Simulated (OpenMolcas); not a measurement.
# Li2H2S2 ((LiSH)2 ring): CPF/Ahlrichs_VDZ

What is the energy change on altering one bond length of Li2H2S2 ((LiSH)2 ring) at CPF/Ahlrichs_VDZ? 

The results are computed with OpenMolcas 26.06.

6 further runs of the same task are left out: 2 that didn't finish, 4 set aside as unsound or not needed.

**1. The system as given**

Li2H2S2: 6 atoms, total charge 0, spin state singlet. The shape comes from GFN2-xTB, which is rough for such elements, and wasn't checked as a minimum.

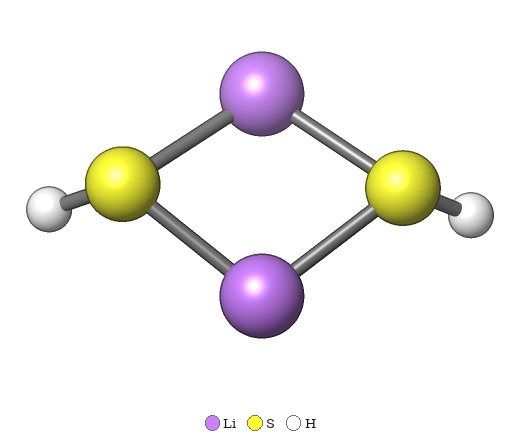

The structure, seen from a chosen angle (lithium purple, sulfur yellow, hydrogen white).

**2. A single-point energy at CPF/Ahlrichs_VDZ**

The input, coord.xyz:

```xyz
6

Li     0.647970    -0.742730    -1.015240
S      1.657250     0.241650     0.838350
Li    -0.629030     0.575350     1.127910
S     -1.581330    -0.932830    -0.368780
H      2.388990     1.313420     0.617290
H     -2.483840    -0.454860    -1.199530
```

The input, calc.inp:

```
&GATEWAY
  COORD = coord.xyz
  BASIS = Ahlrichs_VDZ
  GROUP = NoSym

&SEWARD

&SCF
  PRORBITALS = 0

&MOTRA
  FROZEN = 10

&GUGA
  ELECTRONS = 20
  SPIN = 1
  INACTIVE = 10
  ACTIVE = 0
  CIALL = 1

&CPF
  CPF
```

On the command line:

```bash
$ export MOLCAS_MEM=1860
$ pymolcas calc.inp > calc.log
```

Output:

```text
--- Start Module: gateway ---
[...]
--- Stop Module: gateway /rc=_RC_ALL_IS_WELL_ ---
[...]
      Basis functions           36
[...]
       Convergence after   9 Iterations
[...]
::    Total SCF energy                               -810.9378230377
[...]
      Total spin, S                                     0.0000000000
[...]
      *** WARNING: Default frozen orbitals is overwritten by user input.
      *** Default values:  12
[...]
--- Start Module: guga ---
[...]
--- Stop Module: guga /rc=_RC_ALL_IS_WELL_ ---
--- Start Module: cpf ---
[...]
      Active orbitals                            0       0
[...]
      Spin quantum number                      0.0
[...]
     FINAL CPF ENERGY         -811.05921263
     FINAL CORRELATION ENERGY   -0.12138959  REFERENCE ENERGY    -810.93782304
[...]
      Total electronic charge=   40.000000
      Total            charge=    0.000000
[...]
      Dipole Moment (debye):
      Origin of the operator (angstrom)=    0.0308   -0.2801    0.1902
                   X= -4.1290E-01               Y=  3.7756E+00               Z= -2.5685E+00           Total=  4.5851E+00
      Quadrupole Moment (debye*angstrom):
[...]
--- Stop Module: cpf /rc=_RC_ALL_IS_WELL_ ---
[...]
```

It took 2.1 s on 1 thread of Arm Neoverse V1, shared host; peak memory 0.37 GiB.

**3. The distorted shape**

The input, coord.xyz:

```xyz
6

Li     0.282074    -1.278653    -0.904702
S      1.291354    -0.294273     0.948888
Li    -0.994926     0.039427     1.238448
S     -1.947226    -1.468753    -0.258242
H      2.388990     1.313420     0.617290
H     -2.849736    -0.990783    -1.088992
```

The input, calc.inp:

```
>>> EXPORT MOLCAS_PRINT=2

&gateway
  coord = coord.xyz
  basis = Ahlrichs_VDZ
  group = NoSym

&seward

&scf
  prorbitals = 0

&motra
  frozen = 10

&guga
  electrons = 20
  spin = 1
  inactive = 10
  active = 0
  ciall = 1

&cpf
  cpf
```

On the command line:

```bash
$ export MOLCAS_MEM=1860
$ pymolcas calc.inp > calc.log
```

Output:

```text
--- Start Module: gateway ---
[...]
--- Stop Module: gateway /rc=_RC_ALL_IS_WELL_ ---
[...]
      Basis functions           36
[...]
       Convergence after  11 Iterations
[...]
::    Total SCF energy                               -810.8605897089
[...]
      Total spin, S                                     0.0000000000
[...]
      *** WARNING: Default frozen orbitals is overwritten by user input.
      *** Default values:  12
[...]
--- Start Module: guga ---
[...]
--- Stop Module: guga /rc=_RC_ALL_IS_WELL_ ---
--- Start Module: cpf ---
[...]
      Active orbitals                            0       0
[...]
      Spin quantum number                      0.0
[...]
     FINAL CPF ENERGY         -811.00504957
     FINAL CORRELATION ENERGY   -0.14445986  REFERENCE ENERGY    -810.86058971
[...]
      Total electronic charge=   40.000000
      Total            charge=    0.000000
[...]
      Dipole Moment (debye):
      Origin of the operator (angstrom)=   -0.3305   -0.8093    0.2994
                   X= -1.0455E+00               Y=  3.0024E+00               Z= -2.4712E+00           Total=  4.0267E+00
      Quadrupole Moment (debye*angstrom):
[...]
--- Stop Module: cpf /rc=_RC_ALL_IS_WELL_ ---
[...]
```

Wall time 2.2 s (1 thread of Arm Neoverse V1, shared host); peak memory 0.37 GiB.

**4. What came out**

At CPF/Ahlrichs_VDZ, 10 core orbitals frozen:

| quantity | value |
| --- | --- |
| first shape: total energy | -811.05921 Eh |
| first shape: dipole moment (mean-field density) | 4.74 D |
| first shape: HOMO energy (Hartree–Fock orbitals) | -8.75 eV |
| first shape: LUMO energy (Hartree–Fock orbitals) | 0.72 eV |
| first shape: HOMO–LUMO gap (Hartree–Fock orbitals) | 9.47 eV |
| first shape: correlation energy (10 core orbitals frozen) | -121.4 mEh |
| distorted shape: total energy | -811.00505 Eh |
| distorted shape: dipole moment (mean-field density) | 4.16 D |
| distorted shape: HOMO energy (Hartree–Fock orbitals) | -8.91 eV |
| distorted shape: LUMO energy (Hartree–Fock orbitals) | 0.60 eV |
| distorted shape: HOMO–LUMO gap (Hartree–Fock orbitals) | 9.51 eV |
| distorted shape: correlation energy (10 core orbitals frozen) | -144.5 mEh |
| energy change with the S2–H5 bond stretched from 1.316 to 1.975 Å | 1.474 eV |

One bond (distorted shape) is far stretched, which a spin-restricted single reference describes badly; a broken-symmetry solution may lie lower. With the S2–H5 bond stretched from 1.316 to 1.975 Å the energy rises by 1.47 eV (34 kcal/mol). The first shape isn't relaxed at this level, so the change isn't measured from a minimum. A restricted reference can't describe the breaking bond well at this length. Mulliken charges (distorted shape) of the mean-field density run from -0.97 on S4 to +0.87 on Li1.
